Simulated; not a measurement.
System: SbP, space group F-43m (No. 216) (cell built by us, not taken from a database).

Input of the run:
```
crystal:
  lattice:
    - [0.0, 3.1786, 3.1786]
    - [3.1786, 0.0, 3.1786]
    - [3.1786, 3.1786, 0.0]
  atoms:
    - { symbol: Sb, position: [0.0, 0.0, 0.0] }
    - { symbol: P, position: [0.25, 0.25, 0.25] }
basis:
  ecutwfc: 420
kpoints:
  mp_grid: { grid: [12, 12, 12] }
hamiltonian:
  xc: pbe
scf:
  occupations: { method: fermi_dirac, width: 0.15 }
output:
  forces: true
  stress: true
  eigenvalues: true
elastic:
  mode: relaxed_ion
  amplitude: 0.005
```

Command:
```bash
dft run input.yaml --threads 1 --pin off --max-ram 2560MiB --backend cpu --events-out ev --progress --plain --runs-dir out
```

Calculation: elastic stress-strain coefficients at zero temperature from small strains of the given cell, Voigt order xx yy zz yz xz xy, Cartesian axes of the cell vectors; plane waves with PAW datasets, Γ-centred k mesh. Level: PBE, no spin polarisation.

```csv
setting,value
wave cutoff,420 eV
k mesh,12×12×12
occupations,Fermi–Dirac
smearing width,0.15 eV
ions,relaxed
strain amplitude,0.005
```

Describe the result: the stiffness matrix in Voigt order.

Its least eigenvalue is negative (−19.7 GPa), so the crystal is mechanically unstable: C11 is less than C12; C44 is negative.

Stiffness matrix C (GPa), Voigt order:
```json
{"": "xx", "xx": "32.0", "yy": "40.8", "zz": "40.8", "yz": "0.0", "xz": "0.0", "xy": "0.0"}
{"": "yy", "xx": "40.8", "yy": "32.0", "zz": "40.8", "yz": "0.0", "xz": "0.0", "xy": "0.0"}
{"": "zz", "xx": "40.8", "yy": "40.8", "zz": "32.0", "yz": "0.0", "xz": "0.0", "xy": "0.0"}
{"": "yz", "xx": "0.0", "yy": "0.0", "zz": "0.0", "yz": "-19.7", "xz": "0.0", "xy": "0.0"}
{"": "xz", "xx": "0.0", "yy": "0.0", "zz": "0.0", "yz": "0.0", "xz": "-19.7", "xy": "0.0"}
{"": "xy", "xx": "0.0", "yy": "0.0", "zz": "0.0", "yz": "0.0", "xz": "0.0", "xy": "-19.7"}
```

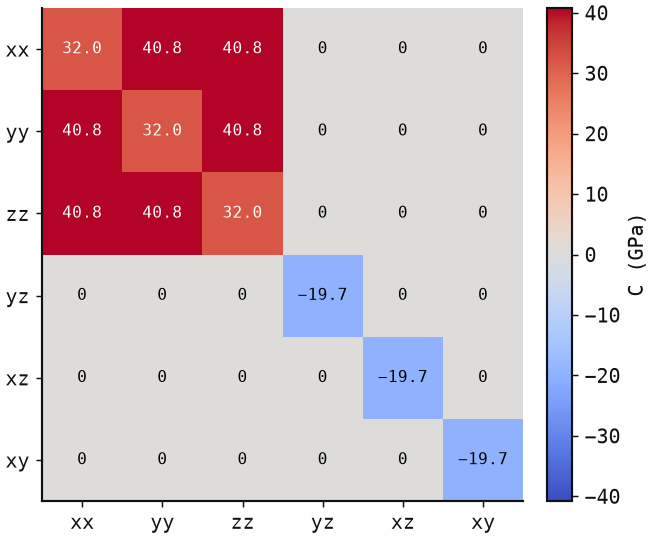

Limits of the calculation: metal sensitive to the k mesh.

Run time: the PBE elastic-constant run behind this (2 atoms in its input) took 3.5 min (wall time) on one thread of Intel Xeon 6975P-C (Granite Rapids), with a peak memory of 0.67 GiB. The host was shared, so the time is rough. The program was a development build.
